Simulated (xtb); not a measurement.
# CH4O2Si (SMILES C1O[SiH2]O1): GFN2-xTB

Wanted: a geometry optimisation of CH4O2Si. 

Program for the calculation: xtb 6.7.1.

3 further runs of the same task are left out: 3 set aside as unsound or not needed.

**1. Starting point**

CH4O2Si has 8 atoms, charge 0, and is taken as a singlet. As SMILES, `C1O[SiH2]O1`. The coordinates come from a GFN2-xTB relaxation. The run starts from this shape.

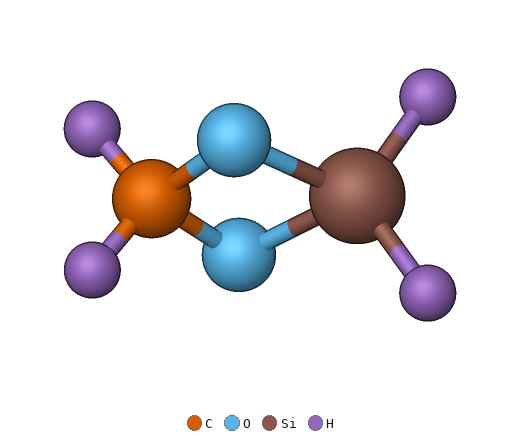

Viewed from a chosen angle; carbon orange, oxygen blue, silicon brown, hydrogen purple.

**2. A geometry optimisation at GFN2-xTB**

.CHRG reads:

```
0
```

.UHF reads:

```
0
```

start.xyz reads:

```xyz
8

C     -0.17538     1.00006    -0.31990
O     -0.75033     0.28699     0.73852
Si     0.18125    -1.03392     0.33057
O      0.69342     0.03441    -0.84189
H     -0.92728     1.29923    -1.05461
H      0.37117     1.87571     0.03934
H      1.20573    -1.32959     1.31474
H     -0.59859    -2.13287    -0.20676
```

Launch:

```console
xtb start.xyz --opt vtight --gfn 2 -P 1 > out.txt 2> xtb.err
```

What it wrote:

```text
* xtb version 6.7.1
[...]
          :  # basis functions                  26          :
[...]
          :  # electrons                        24          :
[...]
          :  Hamiltonian                  GFN2-xTB          :
[...]
          :  net charge                          0          :
          :  unpaired electrons                  0          :
[...]
   *** convergence criteria satisfied after 12 iterations ***
[...]
   *** GEOMETRY OPTIMIZATION CONVERGED AFTER 3 ITERATIONS ***
[...]
   *** convergence criteria satisfied after 3 iterations ***
[...]
         ::                     SUMMARY                     ::
         :::::::::::::::::::::::::::::::::::::::::::::::::::::
         :: total energy             -14.110122518055 Eh    ::
         :: gradient norm              0.000037142386 Eh/a0 ::
         :: HOMO-LUMO gap              5.321198161283 eV    ::
         ::.................................................::
         :: SCC energy               -14.199709876090 Eh    ::
         :: -> isotropic ES            0.068370599403 Eh    ::
         :: -> anisotropic ES         -0.004010807177 Eh    ::
         :: -> anisotropic XC         -0.006647931294 Eh    ::
         :: -> dispersion             -0.003791413002 Eh    ::
         :: repulsion energy           0.089587358035 Eh    ::
         :: add. restraining           0.000000000000 Eh    ::
         :: total charge              -0.000000000000 e     ::
         :::::::::::::::::::::::::::::::::::::::::::::::::::::
[...]
        12        2.0000           -0.4203359             -11.4379 (HOMO)
        13                         -0.2247854              -6.1167 (LUMO)
[...]
     #   Z          covCN         q      C6AA      α(0)
     1   6 C        4.294     0.230    16.957     5.848
     2   8 O        1.621    -0.415    21.164     6.209
     3  14 Si       4.124     0.635    93.467    18.486
     4   8 O        1.621    -0.415    21.164     6.209
     5   1 H        0.924     0.026     2.645     2.543
     6   1 H        0.924     0.026     2.645     2.543
     7   1 H        0.921    -0.043     3.931     3.101
     8   1 H        0.921    -0.043     3.931     3.101
[...]
     #   Z sym  total        # sym  WBO       # sym  WBO       # sym  WBO
 ---------------------------------------------------------------------------
     1   6 C    3.927 --     2 O    1.008     4 O    1.008     6 H    0.972
                             5 H    0.972
     2   8 O    2.159 --     3 Si   1.014     1 C    1.008
     3  14 Si   3.786 --     4 O    1.014     2 O    1.014     7 H    0.883
                             8 H    0.883
     4   8 O    2.159 --     3 Si   1.014     1 C    1.008
     5   1 H    0.999 --     1 C    0.972
     6   1 H    0.999 --     1 C    0.972
     7   1 H    0.998 --     3 Si   0.883
     8   1 H    0.998 --     3 Si   0.883
 ---------------------------------------------------------------------------
[...]
molecular dipole:
                 x           y           z       tot (Debye)
 q only:        0.109      -0.619       0.198
   full:        0.041      -0.234       0.075       0.634
molecular quadrupole (traceless):
[...]
          | TOTAL ENERGY              -14.110122518055 Eh   |
          | GRADIENT NORM               0.000037142386 Eh/α |
          | HOMO-LUMO GAP               5.321198161283 eV   |
           -------------------------------------------------
[...]
```

Standard error:

```text
normal termination of xtb
```

It took 0.3 s on 1 thread of Intel Xeon at 2.50GHz (Skylake/Cascade Lake), shared host.

The path in brief:

```csv
step,energy from the first frame kept (eV)
0,0.0000
1,0.0000
2,0.0000
```

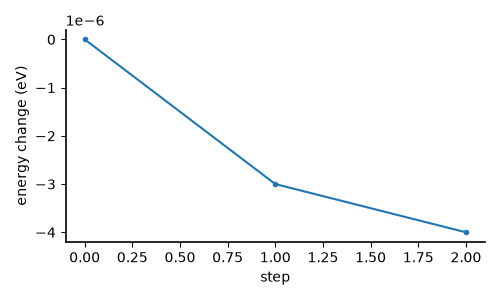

Energy along the run.

**3. What came out**

At GFN2-xTB:

| quantity | value |
| --- | --- |
| total energy at the end | -14.11012 Eh |
| dipole moment | 0.63 D |
| HOMO energy | -11.44 eV |
| LUMO energy | -6.12 eV |
| HOMO–LUMO gap | 5.32 eV |
| dispersion energy | -9.95 kJ/mol |
| mean polarisability (D4 model) | 48.0 bohr³ |

**Reading.** At the final geometry: Bond lengths: C1–O2 1.400 Å, O2–Si3 1.667 Å, C1–O4 1.400 Å, Si3–O4 1.667 Å, C1–H5 1.093 Å, C1–H6 1.093 Å, Si3–H7 1.451 Å, Si3–H8 1.451 Å. Some angles: C1–O2–Si3 89.4°, O2–C1–O4 100.7°, O2–Si3–O4 80.6°, C1–O4–Si3 89.4°, O2–C1–H5 111.4°, O2–C1–H6 111.4°, O4–C1–H5 111.4°, O4–C1–H6 111.4°, O2–Si3–H7 113.0°, O2–Si3–H8 113.0°. The optimisation took 3 steps and changed the energy by -0.000 eV. Mulliken charges run from -0.42 on O2 to +0.63 on Si3.
